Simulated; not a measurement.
## Simulated STM of Ru(0001)-(2x2)-Sn, hcp site

Wanted: filled- and empty-state images of Ru(0001)-(2x2)-Sn, hcp site.

Calculated with an electronic-structure code; plane-wave DFT, PBE-D3(BJ), built-in PAW, in the first sound run; inputs show where later runs differ.

## Step 1: Set-up

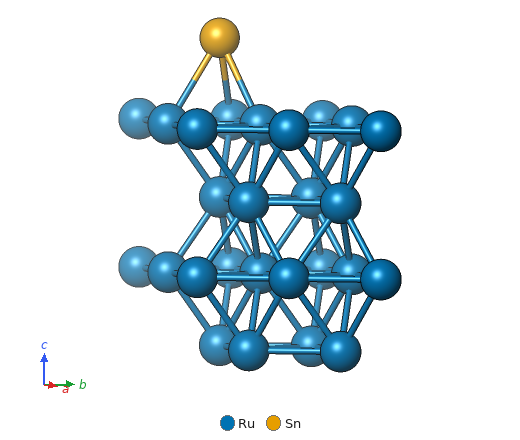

Start, viewed from the side, with the c axis up; ruthenium blue, tin orange. Some periodic images of atoms are drawn too.

The cell holds 17 atoms: 16 Ru and 1 Sn. Its edges and angles: a = 5.400 Å, b = 5.400 Å, c = 25.868 Å, α = 90.0°, β = 90.0°, γ = 60.0°. Vacuum lies along c.

## Step 2: Relaxation

The structure is relaxed first, because levels and dipoles at a surface follow the positions of the outer atoms.

input.yaml

```yaml
crystal:
  lattice:
    - [5.4, 0.0, 0.0]
    - [2.7, 4.6765371804, 0.0]
    - [0.0, 0.0, 25.8682389316]
  atoms:
    - { symbol: Ru, position: [0.33333333, 0.33333333, 0.3285882747] }
    - { symbol: Ru, position: [0.33333333, 0.83333333, 0.3285882747] }
    - { symbol: Ru, position: [0.83333333, 0.33333333, 0.3285882747] }
    - { symbol: Ru, position: [0.83333333, 0.83333333, 0.3285882747] }
    - { symbol: Ru, position: [0.0, 0.0, 0.4112533531] }
    - { symbol: Ru, position: [0.0, 0.5, 0.4112533531] }
    - { symbol: Ru, position: [0.5, 0.0, 0.4112533531] }
    - { symbol: Ru, position: [0.5, 0.5, 0.4112533531] }
    - { symbol: Ru, position: [0.33333333, 0.33333333, 0.4939184315] }
    - { symbol: Ru, position: [0.33333333, 0.83333333, 0.4939184315] }
    - { symbol: Ru, position: [0.83333333, 0.33333333, 0.4939184315] }
    - { symbol: Ru, position: [0.83333333, 0.83333333, 0.4939184315] }
    - { symbol: Ru, position: [0.0, 0.0, 0.57658351] }
    - { symbol: Ru, position: [0.0, 0.5, 0.57658351] }
    - { symbol: Ru, position: [0.5, 0.0, 0.57658351] }
    - { symbol: Ru, position: [0.5, 0.5, 0.57658351] }
    - { symbol: Sn, position: [0.3333333333, 0.3333333333, 0.6714117253] }
kpoints:
  mp_grid: { grid: [6, 6, 1] }
hamiltonian:
  xc: pbe
  dispersion: d3bj
scf:
  occupations: { method: fermi_dirac, width: 0.1 }
  convergence: { dr2_threshold: 1.0e-08 }
efield:
  axis: 3
  dipole_correction: true
  ramp_position: 0.97
  ramp_width: 0.06
relax:
  f_tol: 0.015
  max_steps: 90
  constraints: [{ sites: [0, 1, 2, 3, 4, 5, 6, 7] }]
output:
  write_potential: true
  write_density: true
  volumetric_format: npy
```

Launch:

```
> dft run input.yaml --threads 4 --pin off --max-ram 12288MiB --backend cpu --events-out ev --progress --plain --runs-dir out
```

Numbers of over 12 decimals in the logs are rounded to 6 here.

The program printed:

```text
Engine: dft, aarch64-unknown-linux-gnu
Pseudopotentials: kind: paw
Pseudopotential: Ru, paw, valence charge 16, recommended cutoff 420 eV (normal), Ru.paw
Pseudopotential: Sn, paw, valence charge 14, recommended cutoff 420 eV (normal), Sn.paw
Functional definition: PBE
  parameter kappa = 0.804
  parameter beta = 0.066725
  exchange = pbe_x(kappa = kappa, mu = beta*pi^2/3)
  correlation = pbe_c(beta = beta)
Crystal: 17 atoms, lattice volume = 653.258 Å³
Basis set: ecut = 420 eV, 12681 PW (Γ), exchange–correlation on 80×80×360 points (8 copies of the dense FFT grid, shifted against one another)
Bands: 162, of which v1, the nominal top of the filled ones, is band 135 counted from 1 (134 counted from 0)
Symmetry: 6 space group operations
Space group: P3m1 (ITA 156), of the structure as read, at distance tolerance 8.7e-5 Å
k-points: 7 of 36 (time reversal used)
Non-local potential: Ru, projectors of the file, l = 0: 3, l = 1: 2, l = 2: 2, l = 3: 1
Non-local potential: Sn, projectors of the file, l = 0: 2, l = 1: 2, l = 2: 2, l = 3: 2
PAW form: soft (Blöchl's): semilocal exchange-correlation on the pseudo side does not see the compensation charge
PAW one-centre angular grid: Ru, 590 points (default); XC on 64 Gauss nodes
PAW one-centre angular grid: Sn, 590 points (default); XC on 64 Gauss nodes
Initial density: superposition of atomic densities (neutral atoms: chi_scale 0, normalization atom), corrected by the library's trained network
Initial wavefunctions: pseudopotential atomic-orbital guess
Functional: x = pbe(κ = 0.804, μ = 0.219515), c = pbe(β = 0.066725)
SCF iter   1: F=—  HF=-100084.317587 eV  |F-HF|=—  |Δ(HF+E_count)|=         —  Δρ=1.47e-2  dr2=2.84e1  ethr=1.77e-3  p=0.219 e·Å  D=6.06e-2 V/Å  ΔV_dip=-1.57 eV  dr2_dipole=1.24e1  V_vac-E_F(+/−)=3.34/4.91 eV  ⟨swp⟩=8.0  Hψ=4900  notcnv=0
efield: sawtooth ramp at fractional position 0.9700 (set: `efield.ramp_position`, or a place that a band, a saddle search or an elastic batch's reference lends), width 0.0600; the density the first Hamiltonian is built on has a dipole p = 0.219 e·Å; the dipole correction subtracts the counter field D = 6.06e-2 V/Å, which shifts the + side's vacuum level by -1.57 eV against the − side's; the planar-averaged density in the ramp window peaks in size at 1.9e-5 e/Å³
preconditioner: auto → LDOS  [metal: Δε(μ)=0.008 eV  Ē_g=5.687 eV  σ=0.100 eV  W_gap=0.02  n_scr=126 (ndim 8)  ℏωp=17.3 eV  f_vac=0.565  D(μ)=18.61/eV (n_scr^D=108)  β→1.0]
SCF iter   2: F=—  HF=-100083.892285 eV  |F-HF|=—  |Δ(HF+E_count)|=   4.25e-1  Δρ=5.57e-3  dr2=6.75e-1  ethr=1.77e-3  p=0.077 e·Å  D=2.13e-2 V/Å  ΔV_dip=-0.55 eV  dr2_dipole=1.48e-1  V_vac-E_F(+/−)=4.47/5.02 eV  ⟨swp⟩=2.0  Hψ=1409  notcnv=0
SCF iter   3: F=—  HF=-100083.879523 eV  |F-HF|=—  |Δ(HF+E_count)|=   1.28e-2  Δρ=1.28e-3  dr2=6.08e-2  ethr=2.50e-4  p=0.108 e·Å  D=2.99e-2 V/Å  ΔV_dip=-0.77 eV  dr2_dipole=2.45e-2  V_vac-E_F(+/−)=4.32/5.10 eV  ⟨swp⟩=2.1  Hψ=1388  notcnv=0
SCF iter   4: F=—  HF=-100083.875465 eV  |F-HF|=—  |Δ(HF+E_count)|=   4.06e-3  Δρ=2.65e-4  dr2=2.69e-3  ethr=2.25e-5  p=0.105 e·Å  D=2.92e-2 V/Å  ΔV_dip=-0.76 eV  dr2_dipole=5.50e-4  V_vac-E_F(+/−)=4.35/5.11 eV  ⟨swp⟩=2.0  Hψ=1520  notcnv=0
SCF iter   5: F=—  HF=-100083.875492 eV  |F-HF|=—  |Δ(HF+E_count)|=   2.65e-5  Δρ=1.05e-4  dr2=1.62e-4  ethr=9.96e-7  p=0.106 e·Å  D=2.94e-2 V/Å  ΔV_dip=-0.76 eV  dr2_dipole=7.31e-9  V_vac-E_F(+/−)=4.35/5.11 eV  ⟨swp⟩=2.0  Hψ=1647  notcnv=0
SCF iter   6: F=—  HF=-100083.875453 eV  |F-HF|=—  |Δ(HF+E_count)|=   3.84e-5  Δρ=3.66e-5  dr2=1.79e-5  ethr=5.98e-8  p=0.107 e·Å  D=2.96e-2 V/Å  ΔV_dip=-0.77 eV  dr2_dipole=5.02e-7  V_vac-E_F(+/−)=4.35/5.12 eV  ⟨swp⟩=2.9  Hψ=1910  notcnv=0
SCF iter   7: F=—  HF=-100083.876326 eV  |F-HF|=—  |Δ(HF+E_count)|=   8.73e-4  Δρ=1.26e-5  dr2=3.56e-6  ethr=6.61e-9  p=0.107 e·Å  D=2.97e-2 V/Å  ΔV_dip=-0.77 eV  dr2_dipole=1.54e-7  V_vac-E_F(+/−)=4.35/5.12 eV  ⟨swp⟩=2.6  Hψ=1840  notcnv=0
SCF iter   8: F=—  HF=-100083.876326 eV  |F-HF|=—  |Δ(HF+E_count)|=   4.12e-7  Δρ=6.02e-6  dr2=5.48e-7  ethr=1.32e-9  p=0.107 e·Å  D=2.98e-2 V/Å  ΔV_dip=-0.77 eV  dr2_dipole=2.84e-8  V_vac-E_F(+/−)=4.35/5.12 eV  ⟨swp⟩=2.1  Hψ=1694  notcnv=0
SCF iter   9: F=—  HF=-100083.876327 eV  |F-HF|=—  |Δ(HF+E_count)|=   3.02e-7  Δρ=2.09e-6  dr2=6.11e-8  ethr=2.03e-10  p=0.107 e·Å  D=2.98e-2 V/Å  ΔV_dip=-0.77 eV  dr2_dipole=3.73e-9  V_vac-E_F(+/−)=4.35/5.12 eV  ⟨swp⟩=2.6  Hψ=1905  notcnv=0
SCF iter  10: F=-100083.876327 eV  HF=-100083.876327 eV  |F-HF|=4.79e-8  |Δ(HF+E_count)|=   1.47e-7  Δρ=7.29e-7  dr2=8.33e-9  ethr=3.70e-12  p=0.108 e·Å  D=2.98e-2 V/Å  ΔV_dip=-0.77 eV  dr2_dipole=3.01e-10  V_vac-E_F(+/−)=4.35/5.12 eV  ⟨swp⟩=10.6  Hψ=8562  notcnv=0
SCF 1 converged in 10 iterations: F = -100083.876327 eV  dr2 = 8.33e-9
  greatest PAW one-centre occupation: 0.998 electrons in one spin orbital (limit 2), on the Ru atom at site 3 (counted from 0), in its partial waves of l = 0
relax step   1: F+E_penalty+E_count = -100083.87632683 eV  Δ(F+E_penalty+E_count) = +0.000e0 eV  max|allowed force component| = 1.383e0 eV/Å  Δτ_max = 0.0000 Å  (10 SCF iters, accepted)
Initial density: handed on by an earlier stage of this run
Initial wavefunctions: those handed on with the density
iter 1 solved again at ethr=1.25e-4 eV; its pass at ethr=3.10e-3 eV (dr2=3.37e-1 eV) is discarded
SCF iter   1: F=—  HF=-100084.117475 eV  |F-HF|=—  |Δ(HF+E_count)|=         —  Δρ=3.36e-3  dr2=3.44e-1  ethr=1.25e-4  p=0.108 e·Å  D=2.98e-2 V/Å  ΔV_dip=-0.77 eV  dr2_dipole=1.57e-1  V_vac-E_F(+/−)=4.37/5.14 eV  ⟨swp⟩=2.0  Hψ=4236  notcnv=0
efield: sawtooth ramp at fractional position 0.9700 (set: `efield.ramp_position`, or a place that a band, a saddle search or an elastic batch's reference lends), width 0.0600; the density the first Hamiltonian is built on has a dipole p = 0.108 e·Å; the dipole correction subtracts the counter field D = 2.98e-2 V/Å, which shifts the + side's vacuum level by -0.77 eV against the − side's; the planar-averaged density in the ramp window peaks in size at 1.9e-6 e/Å³
preconditioner: auto → LDOS  [metal: Δε(μ)=0.014 eV  Ē_g=5.714 eV  σ=0.100 eV  W_gap=0.04  n_scr=126 (ndim 8)  ℏωp=17.3 eV  f_vac=0.569  D(μ)=20.05/eV (n_scr^D=126)  β→1.0]
SCF iter   2: F=—  HF=-100084.107685 eV  |F-HF|=—  |Δ(HF+E_count)|=   9.79e-3  Δρ=1.65e-3  dr2=2.59e-2  ethr=1.25e-4  p=0.085 e·Å  D=2.34e-2 V/Å  ΔV_dip=-0.61 eV  dr2_dipole=1.94e-3  V_vac-E_F(+/−)=4.50/5.11 eV  ⟨swp⟩=2.0  Hψ=1811  notcnv=0
[...]
relax step   4: F+E_penalty+E_count = -100084.16285885 eV  Δ(F+E_penalty+E_count) = -1.271e-2 eV  max|allowed force component| = 7.444e-2 eV/Å  Δτ_max = 0.0399 Å  (9 SCF iters, accepted)
[...]
relax step   5: F+E_penalty+E_count = -100084.16345540 eV  Δ(F+E_penalty+E_count) = -5.965e-4 eV  max|allowed force component| = 4.898e-2 eV/Å  Δτ_max = 0.0136 Å  (7 SCF iters, accepted)
SCF iter   1: F=—  HF=-100084.162981 eV  |F-HF|=—  |Δ(HF+E_count)|=         —  Δρ=2.39e-4  dr2=5.95e-4  ethr=2.52e-6  p=0.081 e·Å  D=2.25e-2 V/Å  ΔV_dip=-0.58 eV  dr2_dipole=3.19e-5  V_vac-E_F(+/−)=4.51/5.09 eV  ⟨swp⟩=2.0  Hψ=1853  notcnv=0
efield: sawtooth ramp at fractional position 0.9700 (set: `efield.ramp_position`, or a place that a band, a saddle search or an elastic batch's reference lends), width 0.0600; the density the first Hamiltonian is built on has a dipole p = 0.081 e·Å; the dipole correction subtracts the counter field D = 2.25e-2 V/Å, which shifts the + side's vacuum level by -0.58 eV against the − side's; the planar-averaged density in the ramp window peaks in size at 2.0e-6 e/Å³
preconditioner: auto → LDOS  [metal: Δε(μ)=0.004 eV  Ē_g=5.740 eV  σ=0.100 eV  W_gap=0.01  n_scr=126 (ndim 8)  ℏωp=17.3 eV  f_vac=0.572  D(μ)=19.89/eV (n_scr^D=126)  β→1.0]
SCF iter   2: F=—  HF=-100084.162920 eV  |F-HF|=—  |Δ(HF+E_count)|=   6.12e-5  Δρ=9.72e-5  dr2=7.70e-5  ethr=2.20e-7  p=0.081 e·Å  D=2.25e-2 V/Å  ΔV_dip=-0.58 eV  dr2_dipole=5.30e-6  V_vac-E_F(+/−)=4.51/5.09 eV  ⟨swp⟩=2.0  Hψ=1938  notcnv=0
SCF iter   3: F=—  HF=-100084.163014 eV  |F-HF|=—  |Δ(HF+E_count)|=   9.46e-5  Δρ=3.86e-5  dr2=1.53e-5  ethr=2.85e-8  p=0.081 e·Å  D=2.25e-2 V/Å  ΔV_dip=-0.58 eV  dr2_dipole=4.84e-8  V_vac-E_F(+/−)=4.51/5.09 eV  ⟨swp⟩=3.4  Hψ=2480  notcnv=0
SCF iter   4: F=—  HF=-100084.163670 eV  |F-HF|=—  |Δ(HF+E_count)|=   6.56e-4  Δρ=9.70e-6  dr2=7.50e-7  ethr=5.67e-9  p=0.081 e·Å  D=2.25e-2 V/Å  ΔV_dip=-0.58 eV  dr2_dipole=1.10e-10  V_vac-E_F(+/−)=4.51/5.09 eV  ⟨swp⟩=2.4  Hψ=1871  notcnv=0
SCF iter   5: F=—  HF=-100084.163671 eV  |F-HF|=—  |Δ(HF+E_count)|=   6.51e-8  Δρ=2.47e-6  dr2=2.49e-8  ethr=2.78e-10  p=0.081 e·Å  D=2.25e-2 V/Å  ΔV_dip=-0.58 eV  dr2_dipole=1.45e-9  V_vac-E_F(+/−)=4.51/5.09 eV  ⟨swp⟩=2.9  Hψ=2362  notcnv=0
SCF iter   6: F=-100084.163671 eV  HF=-100084.163671 eV  |F-HF|=3.05e-8  |Δ(HF+E_count)|=   1.89e-7  Δρ=8.75e-7  dr2=6.10e-9  ethr=3.70e-12  p=0.081 e·Å  D=2.25e-2 V/Å  ΔV_dip=-0.58 eV  dr2_dipole=1.13e-10  V_vac-E_F(+/−)=4.51/5.09 eV  ⟨swp⟩=10.6  Hψ=8458  notcnv=0
SCF 6 converged in 6 iterations: F = -100084.163671 eV  dr2 = 6.10e-9
relax step   6: F+E_penalty+E_count = -100084.16367073 eV  Δ(F+E_penalty+E_count) = -2.153e-4 eV  max|allowed force component| = 2.234e-3 eV/Å  Δτ_max = 0.0061 Å  (6 SCF iters, accepted)
NSCF: frozen V_eff on 7 k-points
the band table was solved once a step of the walk had ended and its energy, with any forces and stress, was formed, with the checks that follow a solve (4269 applications of the Hamiltonian). They found nothing against the state; the energy, forces and stress were not computed again (output.eigenvalues in the input reference)
WARN: The output density's exchange-correlation potential varies sharply where the density is thin. Do not read a vacuum level from v_tot or v_xc, or from such a field of the output density. On a cell that repeats whose density bears no net charge and no dipole along the vacuum's axis use v_es (v_loc + v_h of the components); under efield.dipole_correction with no amplitude use v_es + v_field, which holds any externa [...]
SCF converged after 6 iterations
Free energy (F): -100084.163671 eV
Harris-Foulkes:  -100084.163671 eV  (|F-HF|=3.05e-8)
Internal energy: -100083.517836 eV  (E = F + TS)
E sigma→0 (E₀):  -100083.840753 eV
Entropy (-TS):   -0.645835 eV (-37.990 meV/atom)
Fermi energy:    5.285574 eV
Dipole field:    D = 0.022536 V/Å  (p = 0.081359 e·Å, saw-weighted, corrected)
Work function:   Φ+ = 4.5095 eV   Φ− = 5.0925 eV
Levels:          The Fermi level and band energies are counted from a zero that moves with the ramp; work functions are not
--- Per-component energies (eV) ---
  E_band       = -5628.419219
  E_kinetic    = 8406.139425
  E_local      = -498081.951293  (includes V_loc(G=0)·N_el)
  E_nonlocal   = 5463.501710
  E_hartree    = 243196.772430
  E_xc         = -3422.470042
  E_vxc        = -3911.101255  (∫ρ·V_xc dr)
  E_paw        = -59509.536684  (= ΣΔE_a)
  E_vpaw       = -3904.439392  (= ΣTr[D̂ρ^β])
  E_aug_tail   = -0.003087  (compensation charges beyond the density's cutoff)
  E_efield     = 0.000917  (sawtooth field / dipole correction)
  E_vefield    = 5.881038  (∫n·V_field dr)
  E_ewald      = 203871.988605
  E_disp       = -7.959816  (pairwise vdW)
  E_smearing   = -0.645835  (= −TS)
  E_closure    = -0.000000  (closes the sum)
  Σ components = -100084.163671   (vs F -100084.163671, Δ=0.00e0)
--- Forces (eV/Å), atoms counted from 1 ---
  atom   1  Ru     0.00000000     0.00000000     0.61239856
  atom   2  Ru    -0.05095292     0.02941768     0.57273907
  atom   3  Ru     0.00000000    -0.05883536     0.57273907
  atom   4  Ru     0.05095292     0.02941768     0.57273907
  atom   5  Ru     0.00000000    -0.00000000    -0.74773546
  atom   6  Ru     0.03414566    -0.01971401    -0.52815688
  atom   7  Ru     0.00000000     0.03942802    -0.52815688
  atom   8  Ru    -0.03414566    -0.01971401    -0.52815688
  atom   9  Ru     0.00000000    -0.00000000     0.00191799
  atom  10  Ru    -0.00193432     0.00111678    -0.00133118
  atom  11  Ru    -0.00000000    -0.00223356    -0.00133118
  atom  12  Ru     0.00193432     0.00111678    -0.00133118
  atom  13  Ru     0.00000000     0.00000000    -0.00049263
  atom  14  Ru     0.00151074    -0.00087222     0.00126211
  atom  15  Ru     0.00000000     0.00174445     0.00126211
  atom  16  Ru    -0.00151074    -0.00087222     0.00126211
  atom  17  Sn    -0.00000000     0.00000000     0.00039065
  max |Σ_I F_I| component: 1.85e-5 eV/Å
--- Band table (eV; the first three rows and the last of 7) ---
  k-point 0: bands = [... 131 lower, 5.5510, 5.9001, 5.9001, 6.2717, 6.2773, 6.2773, 6.4401, 6.4756, ... 23 higher]
  k-point 1: bands = [... 131 lower, 5.3849, 5.5247, 5.6554, 5.7842, 5.9216, 5.9263, 6.1230, 6.2603, ... 23 higher]
  k-point 2: bands = [... 131 lower, 4.8768, 4.9399, 5.0042, 5.1954, 5.3578, 5.3618, 5.6032, 5.6308, ... 23 higher]
  k-point 6: bands = [... 131 lower, 4.6785, 4.8451, 4.8763, 4.9277, 5.1365, 5.3617, 5.4797, 5.5760, ... 23 higher]
--- Relaxed structure (6 steps of the walk, 6 accepted, 0 SCFs on fresh bases) ---
  F+E_penalty+E_count = -100084.16367073 eV   max|allowed force component| = 2.234e-3 eV/Å
  atoms:
    - { symbol: Ru, position: [0.333333, 0.333333, 0.328588] }
    - { symbol: Ru, position: [0.333333, 0.833333, 0.328588] }
    - { symbol: Ru, position: [0.833333, 0.333333, 0.328588] }
    - { symbol: Ru, position: [0.833333, 0.833333, 0.328588] }
    - { symbol: Ru, position: [7.619177786223648e-18, 7.619177786223647e-18, 0.4112533531] }
    - { symbol: Ru, position: [2.7755575615628914e-17, 0.500000, 0.4112533531] }
    - { symbol: Ru, position: [0.5, 7.619177786223647e-18, 0.4112533531] }
    - { symbol: Ru, position: [0.5, 0.500000, 0.4112533531] }
    - { symbol: Ru, position: [0.333333, 0.333333, 0.494010] }
    - { symbol: Ru, position: [0.332594, 0.833703, 0.493279] }
    - { symbol: Ru, position: [0.833703, 0.332594, 0.493279] }
    - { symbol: Ru, position: [0.833703, 0.833703, 0.493279] }
    - { symbol: Ru, position: [7.859769734165641e-18, 7.137993890339661e-18, 0.574233] }
    - { symbol: Ru, position: [-0.013815, 0.506908, 0.574398] }
    - { symbol: Ru, position: [0.506908, -0.013815, 0.574398] }
    - { symbol: Ru, position: [0.506908, 0.506908, 0.574398] }
    - { symbol: Sn, position: [0.333333, 0.333333, 0.658920] }
```

Elapsed: 2.4 min, on 4 threads of Arm Neoverse V1, shared host; peak memory 2.4 GiB.

Step by step:

| step | energy less that of the first step (eV) | largest force component (eV/Å) |
| --- | --- | --- |
| 1 | 0.0000 | 1.3825 |
| 2 | -0.2274 | 0.5809 |
| 3 | -0.2738 | 0.3983 |
| 4 | -0.2865 | 0.0744 |
| 5 | -0.2871 | 0.0490 |
| 6 | -0.2873 | 0.0022 |

The run keeps the 6 symmetry operations that it works with, so distortions that break them were not tested.

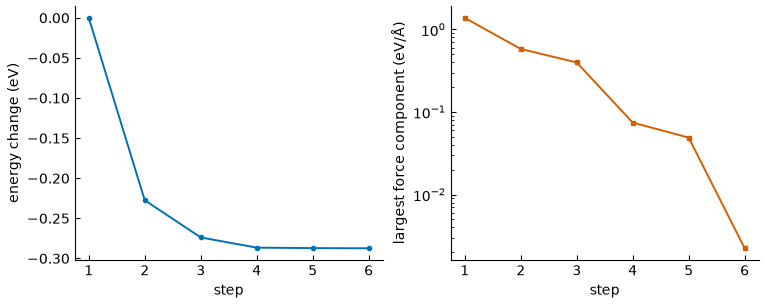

Energy and largest force along the relaxation.

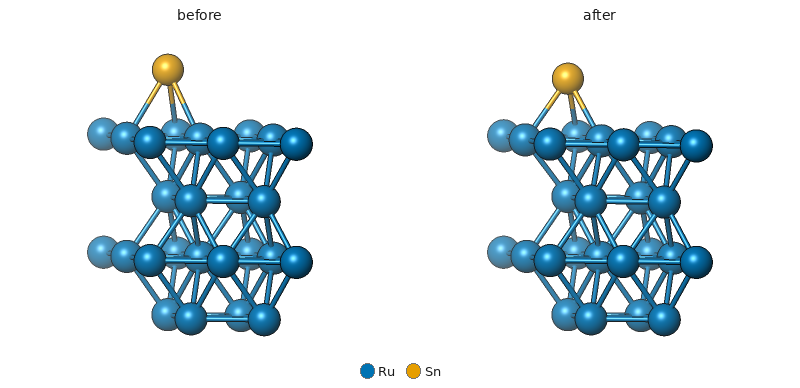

The structure before and after the relaxation, drawn at the same scale.

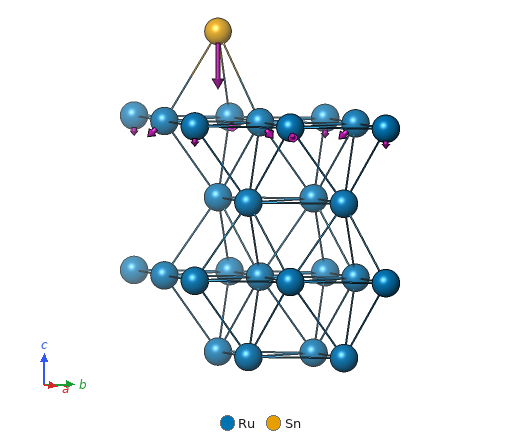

Displacements in the relaxation, exaggerated; the longest in the cell stands for 0.32 Å. Some periodic images of atoms are drawn too.

The atoms that moved most (Å):

| atom | dx | dy | dz | length |
| --- | --- | --- | --- | --- |
| Sn17 | 0.000 | 0.000 | -0.323 | 0.323 |
| Ru15 | 0.000 | -0.065 | -0.057 | 0.086 |
| Ru14 | -0.056 | 0.032 | -0.057 | 0.086 |
| Ru16 | 0.056 | 0.032 | -0.057 | 0.086 |
| Ru13 | 0.000 | 0.000 | -0.061 | 0.061 |
| Ru12 | 0.003 | 0.002 | -0.017 | 0.017 |
| Ru11 | 0.000 | -0.003 | -0.017 | 0.017 |
| Ru10 | -0.003 | 0.002 | -0.017 | 0.017 |

Numbers from this step:

- energy at zero smearing: -100083.8408 eV
- work function, upper face: 4.510 eV
- work function, lower face: 5.093 eV
- dipole along the normal: 0.08136 e·Å
- step between the vacuum levels: -0.5830 eV

The relaxation took 6 steps and lowered the energy by 0.29 eV; the largest force on the free atoms ends at 0.0022 eV/Å.

The work function of the upper face is 4.51 eV.

(Part 1 of 3 ends here.)

[Logs are printed without paths, hosts, clocks, repeated set-up lines and the standing remarks that a program may print on its own settings, such as how far it seeks lower states.]

[Hosts, paths, dates, database ids (printed as entryN), source tags and the programs' standing remarks are cut or masked in the printed files.]
